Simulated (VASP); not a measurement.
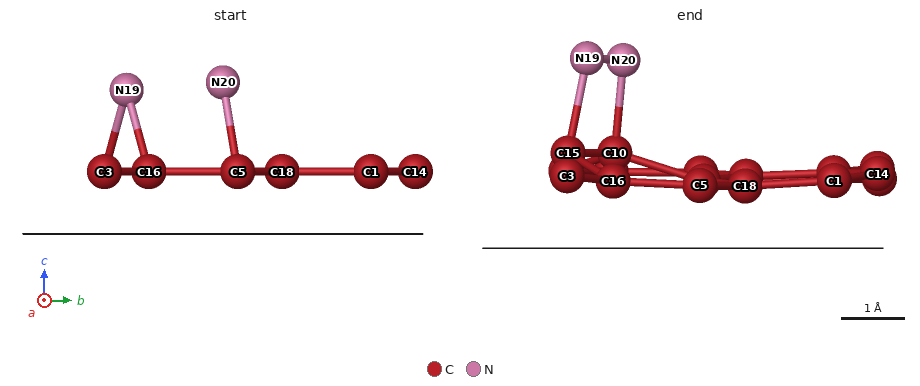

The structure of a slab of composition C9N before (left) and after (right) a relaxation, at one scale.

Style: ball-and-stick. Shown: the cell of the calculation, outlined in the plane, without the vacuum (origin shifted), along the a axis.

The run lets the atoms move in a fixed cell.

Computed with Kohn-Sham DFT of a periodic cell, PBE, VASP PAW PBE potentials, recommended in VASP.

Input
```
SYSTEM = C9N
ALGO = Fast ; EDIFF = 1E-7
EDIFFG = -0.03 ; ENCUT = 520
GGA = PE ; IBRION = 2
ISIF = 2 ; ISMEAR = 0
LASPH = .True. ; LCHARG = .False.
LREAL = Auto ; LWAVE = .False.
NELM = 60 ; NSW = 80
PREC = Accurate ; SIGMA = 0.02
```

Run as
```bash
cat potpaw_PBE.64/C/POTCAR potpaw_PBE.64/N/POTCAR > POTCAR
mpirun -np 1 vasp_std > vasp.out
```

Q: Summarise the run.

A: The run was cut off at its time limit before the relaxation converged, so the last structure is only a point on the way. The atom that moves furthest relative to the layer's centre is an N atom (1.17 Å at 72° to the normal (+c side)). By element the largest moves are N 1.17 Å, C 0.32 Å. The cell stays as it was. Near-neighbour distances that change, for instance: N–N 2.739 → 1.268 Å, C–N 1.903 → 3.055 Å, C–N 1.491 → 2.344 Å, C–N 1.507 → 2.332 Å. New bonds form, among them: C–N (1.90 → 1.51 Å), N–N (2.74 → 1.27 Å). Bonds break, among them: C–N (1.49 → 2.34 Å), C–N (1.51 → 2.33 Å). Bond angles that change, for instance: C–C–N 61.5° → 101.9°, C–C–N 103.8° → 84.2°, C–C–N 103.8° → 110.8°. Over 29 geometry steps the energy falls by 5.183 eV per cell of the calculation. The largest force component goes from 2.7 to 0.56 eV/Å. At step 1 the optimiser overshot: the energy rose above the start, and later steps came back. It ran on 1 thread of Intel(R) Xeon(R) Platinum 8488C (Sapphire Rapids) (shared host).

Cost: the PBE relaxation behind this (20 atoms in its input) was stopped at its time limit after 67 min of wall time on one MPI rank of Intel Xeon Platinum 8488C (Sapphire Rapids). The machine was shared with other jobs.
